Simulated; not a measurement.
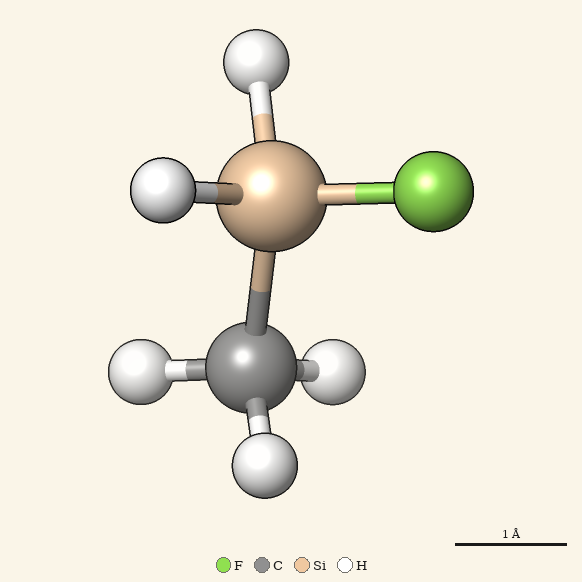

A ball-and-stick model of a molecule. Every bond is drawn as one stick, whatever its order.

The computed structure is the end point of a PBE0-D4/def2-TZVP optimisation. No frequency run is at hand to confirm it as a minimum.

What does the picture show?

It has 8 atoms: 1 carbon, 5 hydrogen, 1 fluorine and 1 silicon (CH₅FSi). This geometry has Cs symmetry. Coordination: 1 C tetrahedral; 1 Si tetrahedral.

Cost: the PBE0-D4/def2-TZVP run behind this (8 atoms in its input) took 13 s of wall time on 2 threads of Arm Neoverse V1. The host was shared, and the program was a development build.
